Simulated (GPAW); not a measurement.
# A Fe chain with one Au atom in line: converging a transmission, part 2 of 4

Wanted: a convergence study of zero-bias transport through a Fe chain with one Au atom in line, with run times.

GPAW 26.7.0; GPAW LCAO, PAW setups; Landauer transmission from Green's functions with principal layers (ASE), zero bias.

So far, conductance (G₀): step 2 (the reference run) 1.43; step 3 (broadening 1.00e-6 eV) 1.43; step 4 (broadening 0.001 eV) 1.42; step 5 (broadening 0.01 eV) 1.29; step 6 (broadening 0.05 eV) 0.873.

**8. Width of the vacuum box**

The images of the wire across the vacuum must not overlap or polarise each other.

This step: GPAW LCAO, PAW setups; Landauer transmission from Green's functions with principal layers (ASE), zero bias (GPAW 26.7.0).

The cell differs from the one that the last finished run ended in (a 9.000 → 5.000 Å, b 9.000 → 5.000 Å).

Contents of run.py:

```python
import json
import numpy as np
from ase import Atoms
from ase.transport.calculators import TransportCalculator
from gpaw import GPAW, FermiDirac
from gpaw.lcao.tools import get_lcao_hamiltonian
from scipy.linalg import eigh

# The junction with lead layers at both ends, along the third cell vector
device = Atoms(
    ['Fe', 'Fe', 'Fe', 'Fe', 'Fe', 'Au', 'Fe', 'Fe', 'Fe', 'Fe', 'Fe'],
    positions=[
        [2.50000, 2.50000, 1.13000],
        [2.50000, 2.50000, 3.39000],
        [2.50000, 2.50000, 5.65000],
        [2.50000, 2.50000, 7.91000],
        [2.50000, 2.50000, 10.17000],
        [2.50000, 2.50000, 12.53610],
        [2.50000, 2.50000, 14.90220],
        [2.50000, 2.50000, 17.16220],
        [2.50000, 2.50000, 19.42220],
        [2.50000, 2.50000, 21.68220],
        [2.50000, 2.50000, 23.94220]],
    cell=[[5.0, 0.0, 0.0], [0.0, 5.0, 0.0], [0.0, 0.0, 25.0722]],
    pbc=True,
    magmoms=[3.0, 3.0, 3.0, 3.0, 3.0, 0.0, 3.0, 3.0, 3.0, 3.0, 3.0])

# One principal layer of the lead: the first 3 atoms of the device
lead = Atoms(
    ['Fe', 'Fe', 'Fe'],
    positions=[
        [2.50000, 2.50000, 1.13000],
        [2.50000, 2.50000, 3.39000],
        [2.50000, 2.50000, 5.65000]],
    cell=[[5.0, 0.0, 0.0], [0.0, 5.0, 0.0], [0.0, 0.0, 6.78]],
    pbc=True,
    magmoms=[3.0, 3.0, 3.0])

settings = dict(mode='lcao', basis='szp(dzp)', xc='LDA', h=0.18,
                occupations=FermiDirac(0.1), maxiter=250,
                mixer=dict(beta=0.05, nmaxold=8, weight=100.0),
                convergence=dict(density=0.0001))
energies = np.arange(-2, 2 + 1e-9, 0.05)
eta = 0.0001
n1, n2 = 1, 1
# k and -k transmit alike, so half of the mesh across the current serves
mesh = [(i, j) for i in range(n1) for j in range(n2) if (i, j) <= (-i % n1, -j % n2)]
weights = np.array([1 if (i, j) == (-i % n1, -j % n2) else 2 for i, j in mesh]) / (n1 * n2)

# [... helper functions left out ...]
fermi_lead = ground_state(lead, (1, 1, 17), 'lead.txt')
fermi_device = ground_state(device, (1, 1, 3), 'device.txt')
# [... loop over the mesh left out, but for ...]
        # Shift the lead onto the potential of the device's first layer
        shift = ((H[:, 0, 0] - H0[:, 0, 0]) / S0[0, 0]).real.mean()
# [...]
kT = 8.617333e-5 * 200
bias = [0.1, 0.2, 0.5, 1.0, 1.5, 2.0]
# [... integrals and printing left out ...]
```

The run is started by

```console
> OMP_NUM_THREADS=1 OPENBLAS_NUM_THREADS=2 python run.py
```

The log of the run:

```text
basis functions: device 99, principal layer 27
Fermi level: lead 0.8727 eV, device 0.6174 eV; lead shifted by -0.0030 eV
largest coupling past the next layer 3.93e-05 eV, largest misfit of the first layer 0.057 eV
  E-E_F (eV)   T up        T down      [channel counts left out]
    -2.000    2.9952e+00  8.9047e-01
    -1.950    2.9227e+00  8.8973e-01
    -1.900    2.8634e+00  8.8923e-01
    -1.850    2.8156e+00  8.8894e-01
    -1.800    2.7755e+00  8.8882e-01
    -1.750    2.7412e+00  8.8885e-01
    -1.700    2.7080e+00  8.8899e-01
    -1.650    2.6718e+00  8.8923e-01
    -1.600    2.6284e+00  8.8955e-01
    -1.550    2.5736e+00  8.8995e-01
    -1.500    2.5040e+00  8.9041e-01
    -1.450    2.4175e+00  8.9092e-01
    -1.400    2.3126e+00  8.9148e-01
    -1.350    2.1870e+00  8.9211e-01
    -1.300    2.0282e+00  8.9282e-01
    -1.250    1.7815e+00  8.9373e-01
[...]
1.650    9.8089e-01  1.1654e+00
     1.700    9.8113e-01  1.1497e+00
     1.750    9.8137e-01  1.1319e+00
     1.800    9.8162e-01  1.1116e+00
     1.850    9.8186e-01  1.0878e+00
     1.900    9.8210e-01  1.0592e+00
     1.950    9.8233e-01  1.0235e+00
     2.000    9.8257e-01  9.7693e-01
conductance at 200 K: 1.4655 G0 a cell; thermopower 0.2214 uV/K
current from the zero-bias T(E) at 0.1 V: 11.349 uA
current from the zero-bias T(E) at 0.2 V: 22.678 uA
current from the zero-bias T(E) at 0.5 V: 56.704 uA
current from the zero-bias T(E) at 1.0 V: 109.03 uA
current from the zero-bias T(E) at 1.5 V: 156.61 uA
current from the zero-bias T(E) at 2.0 V: 200.34 uA
```

Run time: 54 s. Hardware: 2 threads of Arm Neoverse V2, shared host; peak memory 0.69 GiB.

Numbers from this step:

| Property | Result |
| --- | --- |
| conductance | 1.466 G₀ |
| largest coupling past the next principal layer | 3.93e-5 eV |
| largest misfit of the first principal layer | 0.05672 eV |
| shift that aligns the lead | -0.003027 eV |
| transmission at the Fermi level, spin up | 0.9715 |
| transmission at the Fermi level, spin down | 1.962 |

Each spin. Transmission, zone mean against energy, zero at the Fermi level:

| energy (eV) | T, spin up | T, spin down |
| --- | --- | --- |
| -2.000 | 3.00 | 0.890 |
| -1.800 | 2.78 | 0.889 |
| -1.600 | 2.63 | 0.890 |
| -1.400 | 2.31 | 0.891 |
| -1.200 | 1.70 | 0.896 |
| -1.000 | 1.15 | 0.950 |
| -0.800 | 0.970 | 1.16 |
| -0.600 | 0.969 | 1.40 |
| -0.400 | 0.969 | 1.67 |
| -0.200 | 0.970 | 1.90 |
| 0.000 | 0.972 | 1.96 |
| 0.200 | 0.973 | 2.06 |
| 0.400 | 0.974 | 1.71 |
| 0.600 | 0.975 | 1.60 |
| 0.800 | 0.976 | 1.52 |
| 1.000 | 0.978 | 1.33 |
| 1.200 | 0.979 | 1.24 |
| 1.400 | 0.980 | 1.22 |
| 1.600 | 0.981 | 1.18 |
| 1.800 | 0.982 | 1.11 |
| 2.000 | 0.983 | 0.977 |

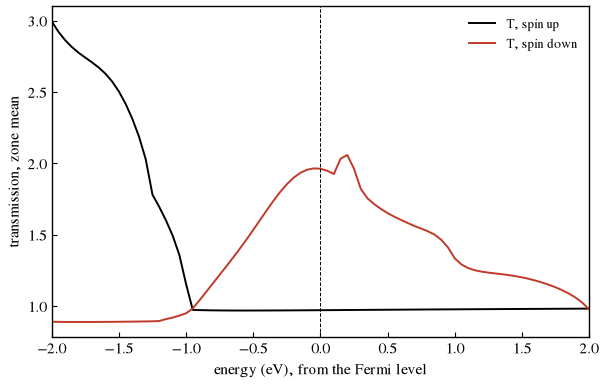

Transmission, zone mean against energy.

Not self-consistent under bias; the bias window is split evenly. Table of current through one cell, from the zero-bias transmission by bias:

| bias (V) | current through one cell, from the zero-bias transmission (μA) |
| --- | --- |
| 0.100 | 11.3 |
| 0.200 | 22.7 |
| 0.500 | 56.7 |
| 1.000 | 109 |
| 1.500 | 157 |
| 2.000 | 200 |

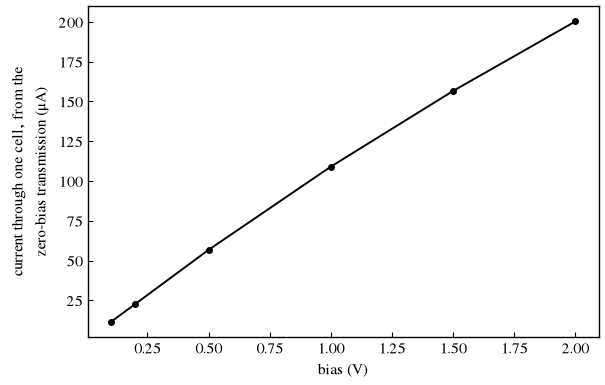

Current through one cell, from the zero-bias transmission, plotted against bias.

Site moment by atom:

| atom | site moment (μB) |
| --- | --- |
| Fe1 | 3.19 |
| Fe2 | 3.19 |
| Fe3 | 3.20 |
| Fe4 | 3.19 |
| Fe5 | 3.30 |
| Au6 | 0.15 |
| Fe7 | 3.30 |
| Fe8 | 3.19 |
| Fe9 | 3.20 |
| Fe10 | 3.19 |
| Fe11 | 3.19 |

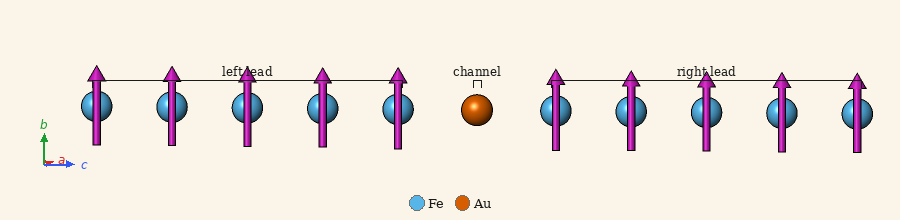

Site moment as arrows, the longest 3.30 μB. Up and down stand for the sign. Arrows give size and sign along the axis of quantisation, drawn up and down the page.

The conductance, 1.47 G₀, lies 2.5 % above that of the base run.

**9. Varying the width of the vacuum box, box 6 × 6 Å**

The cell differs from the one that the last finished run ended in (a 5.000 → 6.000 Å, b 5.000 → 6.000 Å).

run.py: that of step 8 with these lines changed.

```diff
@@ -12,14 +12,14 @@
     positions=[
-        [2.50000, 2.50000, 1.13000],
-        [2.50000, 2.50000, 3.39000],
-        [2.50000, 2.50000, 5.65000],
-        [2.50000, 2.50000, 7.91000],
-        [2.50000, 2.50000, 10.17000],
-        [2.50000, 2.50000, 12.53610],
-        [2.50000, 2.50000, 14.90220],
-        [2.50000, 2.50000, 17.16220],
-        [2.50000, 2.50000, 19.42220],
-        [2.50000, 2.50000, 21.68220],
-        [2.50000, 2.50000, 23.94220]],
-    cell=[[5.0, 0.0, 0.0], [0.0, 5.0, 0.0], [0.0, 0.0, 25.0722]],
+        [3.00000, 3.00000, 1.13000],
+        [3.00000, 3.00000, 3.39000],
+        [3.00000, 3.00000, 5.65000],
+        [3.00000, 3.00000, 7.91000],
+        [3.00000, 3.00000, 10.17000],
+        [3.00000, 3.00000, 12.53610],
+        [3.00000, 3.00000, 14.90220],
+        [3.00000, 3.00000, 17.16220],
+        [3.00000, 3.00000, 19.42220],
+        [3.00000, 3.00000, 21.68220],
+        [3.00000, 3.00000, 23.94220]],
+    cell=[[6.0, 0.0, 0.0], [0.0, 6.0, 0.0], [0.0, 0.0, 25.0722]],
     pbc=True,
@@ -31,6 +31,6 @@
     positions=[
-        [2.50000, 2.50000, 1.13000],
-        [2.50000, 2.50000, 3.39000],
-        [2.50000, 2.50000, 5.65000]],
-    cell=[[5.0, 0.0, 0.0], [0.0, 5.0, 0.0], [0.0, 0.0, 6.78]],
+        [3.00000, 3.00000, 1.13000],
+        [3.00000, 3.00000, 3.39000],
+        [3.00000, 3.00000, 5.65000]],
+    cell=[[6.0, 0.0, 0.0], [0.0, 6.0, 0.0], [0.0, 0.0, 6.78]],
     pbc=True,
```

The log of the run:

```text
basis functions: device 99, principal layer 27
Fermi level: lead 0.4883 eV, device 0.1931 eV; lead shifted by 0.0033 eV
largest coupling past the next layer 3.93e-05 eV, largest misfit of the first layer 0.066 eV
  E-E_F (eV)   T up        T down      [channel counts left out]
    -2.000    2.7589e+00  8.7706e-01
    -1.950    2.6911e+00  8.7734e-01
    -1.900    2.6361e+00  8.7778e-01
    -1.850    2.5942e+00  8.7835e-01
    -1.800    2.5363e+00  8.7902e-01
    -1.750    2.5110e+00  8.7978e-01
    -1.700    2.4770e+00  8.8059e-01
    -1.650    2.4398e+00  8.8146e-01
    -1.600    2.3972e+00  8.8236e-01
    -1.550    2.3470e+00  8.8329e-01
    -1.500    2.2871e+00  8.8423e-01
    -1.450    2.2154e+00  8.8518e-01
    -1.400    2.1297e+00  8.8614e-01
    -1.350    2.0247e+00  8.8710e-01
    -1.300    1.8956e+00  8.8805e-01
    -1.250    1.7282e+00  8.8901e-01
[...]
1.650    9.7763e-01  1.1712e+00
     1.700    9.7782e-01  1.1583e+00
     1.750    9.7800e-01  1.1428e+00
     1.800    9.7818e-01  1.1238e+00
     1.850    9.7836e-01  1.1003e+00
     1.900    9.7854e-01  1.0711e+00
     1.950    9.7872e-01  1.0351e+00
     2.000    9.7890e-01  9.9179e-01
conductance at 200 K: 1.442 G0 a cell; thermopower 0.2021 uV/K
current from the zero-bias T(E) at 0.1 V: 11.166 uA
current from the zero-bias T(E) at 0.2 V: 22.311 uA
current from the zero-bias T(E) at 0.5 V: 55.694 uA
current from the zero-bias T(E) at 1.0 V: 106.94 uA
current from the zero-bias T(E) at 1.5 V: 153.73 uA
current from the zero-bias T(E) at 2.0 V: 197.32 uA
```

Elapsed: 49 s, on 2 threads; peak memory 0.78 GiB.

This step gave:

```
conductance                                 : 1.442 G₀
largest misfit of the first principal layer : 0.06631 eV
shift that aligns the lead                  : 0.003269 eV
transmission at the Fermi level, spin up    : 0.9702
transmission at the Fermi level, spin down  : 1.917
```

Each spin. The transmission, zone mean by energy, zero at the Fermi level:

| energy (eV) | T, spin up | T, spin down |
| --- | --- | --- |
| -2.000 | 2.76 | 0.877 |
| -1.500 | 2.29 | 0.884 |
| -1.000 | 1.20 | 0.919 |
| -0.500 | 0.968 | 1.48 |
| 0.000 | 0.970 | 1.92 |
| 0.500 | 0.973 | 1.61 |
| 1.000 | 0.975 | 1.39 |
| 1.500 | 0.977 | 1.20 |
| 2.000 | 0.979 | 0.992 |

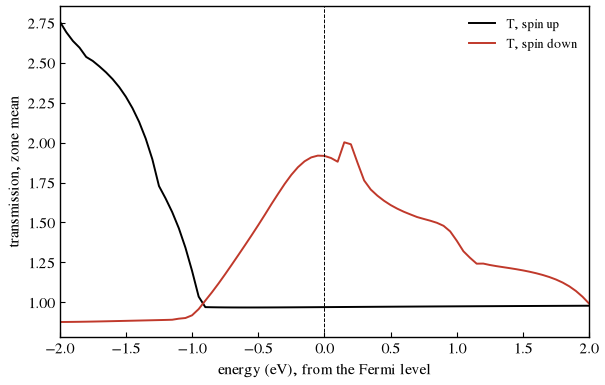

Transmission, zone mean against energy.

Not self-consistent under bias; the bias window is split evenly. Current through one cell, from the zero-bias transmission against bias:

| bias (V) | current through one cell, from the zero-bias transmission (μA) |
| --- | --- |
| 0.100 | 11.2 |
| 0.200 | 22.3 |
| 0.500 | 55.7 |
| 1.000 | 107 |
| 1.500 | 154 |
| 2.000 | 197 |

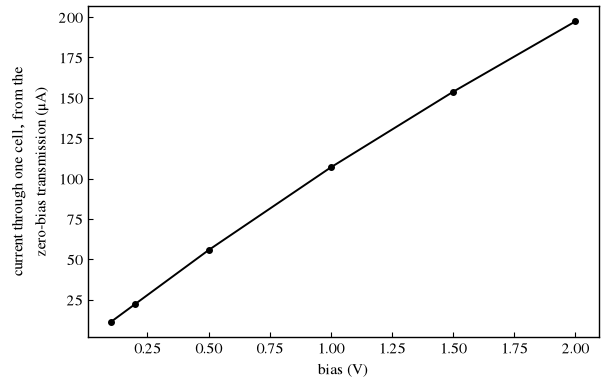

Current through one cell, from the zero-bias transmission against bias.

The conductance, 1.44 G₀, lies 0.8 % above that of the base run.

**10. Varying the width of the vacuum box, box 7.5 × 7.5 Å**

The cell differs from the one that the last finished run ended in (a 6.000 → 7.500 Å, b 6.000 → 7.500 Å).

run.py: that of step 9 with these lines changed.

```diff
@@ -12,14 +12,14 @@
     positions=[
-        [3.00000, 3.00000, 1.13000],
-        [3.00000, 3.00000, 3.39000],
-        [3.00000, 3.00000, 5.65000],
-        [3.00000, 3.00000, 7.91000],
-        [3.00000, 3.00000, 10.17000],
-        [3.00000, 3.00000, 12.53610],
-        [3.00000, 3.00000, 14.90220],
-        [3.00000, 3.00000, 17.16220],
-        [3.00000, 3.00000, 19.42220],
-        [3.00000, 3.00000, 21.68220],
-        [3.00000, 3.00000, 23.94220]],
-    cell=[[6.0, 0.0, 0.0], [0.0, 6.0, 0.0], [0.0, 0.0, 25.0722]],
+        [3.75000, 3.75000, 1.13000],
+        [3.75000, 3.75000, 3.39000],
+        [3.75000, 3.75000, 5.65000],
+        [3.75000, 3.75000, 7.91000],
+        [3.75000, 3.75000, 10.17000],
+        [3.75000, 3.75000, 12.53610],
+        [3.75000, 3.75000, 14.90220],
+        [3.75000, 3.75000, 17.16220],
+        [3.75000, 3.75000, 19.42220],
+        [3.75000, 3.75000, 21.68220],
+        [3.75000, 3.75000, 23.94220]],
+    cell=[[7.5, 0.0, 0.0], [0.0, 7.5, 0.0], [0.0, 0.0, 25.0722]],
     pbc=True,
@@ -31,6 +31,6 @@
     positions=[
-        [3.00000, 3.00000, 1.13000],
-        [3.00000, 3.00000, 3.39000],
-        [3.00000, 3.00000, 5.65000]],
-    cell=[[6.0, 0.0, 0.0], [0.0, 6.0, 0.0], [0.0, 0.0, 6.78]],
+        [3.75000, 3.75000, 1.13000],
+        [3.75000, 3.75000, 3.39000],
+        [3.75000, 3.75000, 5.65000]],
+    cell=[[7.5, 0.0, 0.0], [0.0, 7.5, 0.0], [0.0, 0.0, 6.78]],
     pbc=True,
```

The log of the run:

```text
basis functions: device 99, principal layer 27
Fermi level: lead -0.1204 eV, device -0.4419 eV; lead shifted by 0.0159 eV
largest coupling past the next layer 3.94e-05 eV, largest misfit of the first layer 0.082 eV
  E-E_F (eV)   T up        T down      [channel counts left out]
    -2.000    2.6414e+00  8.6954e-01
    -1.950    2.5841e+00  8.7048e-01
    -1.900    2.5359e+00  8.7150e-01
[...]
1.950    9.7824e-01  1.0329e+00
     2.000    9.7840e-01  9.8416e-01
conductance at 200 K: 1.4303 G0 a cell; thermopower 0.09995 uV/K
current from the zero-bias T(E) at 0.1 V: 11.074 uA
current from the zero-bias T(E) at 0.2 V: 22.116 uA
current from the zero-bias T(E) at 0.5 V: 55.052 uA
current from the zero-bias T(E) at 1.0 V: 105.71 uA
current from the zero-bias T(E) at 1.5 V: 152.18 uA
current from the zero-bias T(E) at 2.0 V: 195.62 uA
```

The job ended after 46 s (2 threads; peak memory 1 GiB).

Each spin. Table of transmission, zone mean by energy, zero at the Fermi level:

| energy (eV) | T, spin up | T, spin down |
| --- | --- | --- |
| -2.000 | 2.64 | 0.870 |
| -1.500 | 2.18 | 0.881 |
| -1.000 | 1.16 | 0.920 |
| -0.500 | 0.967 | 1.47 |
| 0.000 | 0.969 | 1.89 |
| 0.500 | 0.972 | 1.58 |
| 1.000 | 0.975 | 1.40 |
| 1.500 | 0.977 | 1.20 |
| 2.000 | 0.978 | 0.984 |

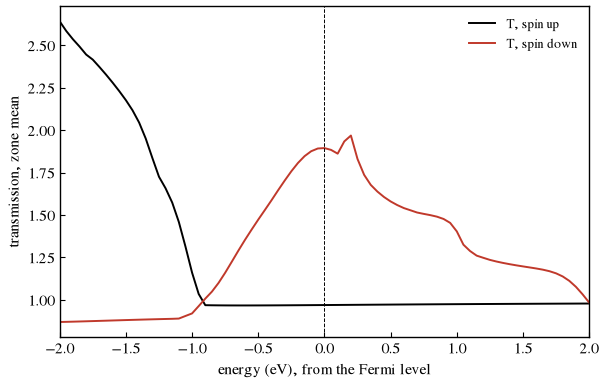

Transmission, zone mean against energy.

The conductance equals that of the base run to 0.2 %.

**11. Width of the vacuum box, box 11 × 11 Å**

The cell differs from the one that the last finished run ended in (a 7.500 → 11.000 Å, b 7.500 → 11.000 Å).

run.py: that of step 10 with these lines changed.

```diff
@@ -12,14 +12,14 @@
     positions=[
-        [3.75000, 3.75000, 1.13000],
-        [3.75000, 3.75000, 3.39000],
-        [3.75000, 3.75000, 5.65000],
-        [3.75000, 3.75000, 7.91000],
-        [3.75000, 3.75000, 10.17000],
-        [3.75000, 3.75000, 12.53610],
-        [3.75000, 3.75000, 14.90220],
-        [3.75000, 3.75000, 17.16220],
-        [3.75000, 3.75000, 19.42220],
-        [3.75000, 3.75000, 21.68220],
-        [3.75000, 3.75000, 23.94220]],
-    cell=[[7.5, 0.0, 0.0], [0.0, 7.5, 0.0], [0.0, 0.0, 25.0722]],
+        [5.50000, 5.50000, 1.13000],
+        [5.50000, 5.50000, 3.39000],
+        [5.50000, 5.50000, 5.65000],
+        [5.50000, 5.50000, 7.91000],
+        [5.50000, 5.50000, 10.17000],
+        [5.50000, 5.50000, 12.53610],
+        [5.50000, 5.50000, 14.90220],
+        [5.50000, 5.50000, 17.16220],
+        [5.50000, 5.50000, 19.42220],
+        [5.50000, 5.50000, 21.68220],
+        [5.50000, 5.50000, 23.94220]],
+    cell=[[11.0, 0.0, 0.0], [0.0, 11.0, 0.0], [0.0, 0.0, 25.0722]],
     pbc=True,
@@ -31,6 +31,6 @@
     positions=[
-        [3.75000, 3.75000, 1.13000],
-        [3.75000, 3.75000, 3.39000],
-        [3.75000, 3.75000, 5.65000]],
-    cell=[[7.5, 0.0, 0.0], [0.0, 7.5, 0.0], [0.0, 0.0, 6.78]],
+        [5.50000, 5.50000, 1.13000],
+        [5.50000, 5.50000, 3.39000],
+        [5.50000, 5.50000, 5.65000]],
+    cell=[[11.0, 0.0, 0.0], [0.0, 11.0, 0.0], [0.0, 0.0, 6.78]],
     pbc=True,
```

The log of the run:

```text
basis functions: device 99, principal layer 27
Fermi level: lead -0.8573 eV, device -1.1964 eV; lead shifted by 0.0425 eV
largest coupling past the next layer 3.94e-05 eV, largest misfit of the first layer 0.111 eV
  E-E_F (eV)   T up        T down      [channel counts left out]
    -2.000    2.6020e+00  8.7012e-01
    -1.950    2.5630e+00  8.7141e-01
    -1.900    2.5266e+00  8.7275e-01
[...]
1.950    9.7899e-01  1.0193e+00
     2.000    9.7915e-01  9.6170e-01
conductance at 200 K: 1.4325 G0 a cell; thermopower -0.1406 uV/K
current from the zero-bias T(E) at 0.1 V: 11.088 uA
current from the zero-bias T(E) at 0.2 V: 22.116 uA
current from the zero-bias T(E) at 0.5 V: 54.748 uA
current from the zero-bias T(E) at 1.0 V: 104.98 uA
current from the zero-bias T(E) at 1.5 V: 151.35 uA
current from the zero-bias T(E) at 2.0 V: 194.65 uA
```

Wall time 66 s (2 threads); peak memory 1.9 GiB.

Each spin. The transmission, zone mean by energy, zero at the Fermi level:

| energy (eV) | T, spin up | T, spin down |
| --- | --- | --- |
| -2.000 | 2.60 | 0.870 |
| -1.500 | 2.10 | 0.883 |
| -1.000 | 1.11 | 0.919 |
| -0.500 | 0.967 | 1.48 |
| 0.000 | 0.969 | 1.90 |
| 0.500 | 0.972 | 1.55 |
| 1.000 | 0.975 | 1.44 |
| 1.500 | 0.977 | 1.19 |
| 2.000 | 0.979 | 0.962 |

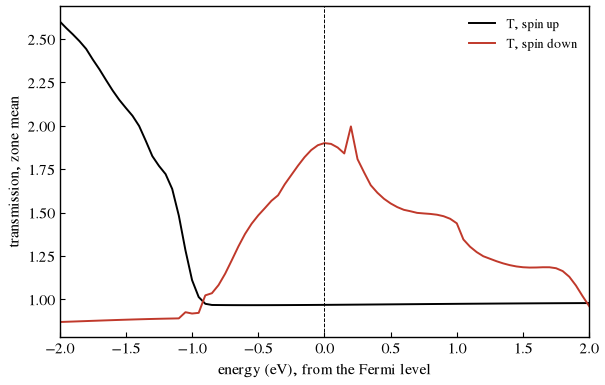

Transmission, zone mean, plotted against energy.

The conductance equals that of the base run to 0.2 %.

[end of part 2 of 4]

[Logs are printed without paths, hosts, clocks, repeated set-up lines and the standing remarks that a program may print on its own settings, such as how far it seeks lower states.]

[Hosts, paths, dates, database ids (printed as entryN), source tags and the programs' standing remarks are cut or masked in the printed files.]
